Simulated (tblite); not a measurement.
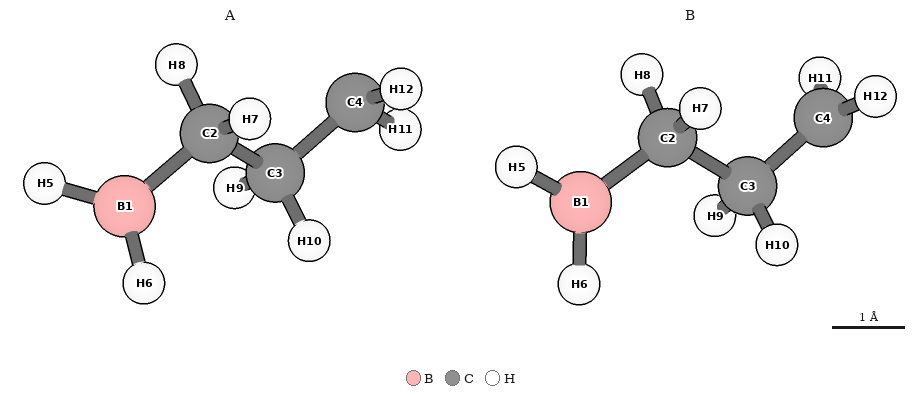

Two geometries of C₃H₈B (multiplicity 2), drawn at one scale. One is the start of a relaxation, the other its converged end. Style: ball-and-stick. Shown at a tilt.

Computed with GFN2-xTB geometry optimisation, gas phase in tblite 0.8.0. 

Q: Which one is relaxed?

A: Structure B is the relaxed one. The atom that moves furthest after the best rigid fit is H11 (0.92 Å). By element the largest moves are H 0.92 Å, C 0.28 Å, B 0.09 Å. Near-neighbour distances that change, for instance: C3–C4 1.522 → 1.470 Å, C2–C3 1.515 → 1.555 Å, C4–H11 1.111 → 1.073 Å, B1–C2 1.598 → 1.566 Å. Among the angles between lasting bonds that change: C3–C4–H11 110.8° → 120.8°, C3–C4–H12 111.4° → 120.2°, H11–C4–H12 109.3° → 118.0°. Among other motions, groups turn about B1–C2 by about 55°. Over 77 geometry steps the energy falls by 41.3 kJ/mol. Cost: 0.44 s on 1 thread of Intel(R) Xeon(R) Platinum 8259CL CPU @ 2.50GHz (shared host).
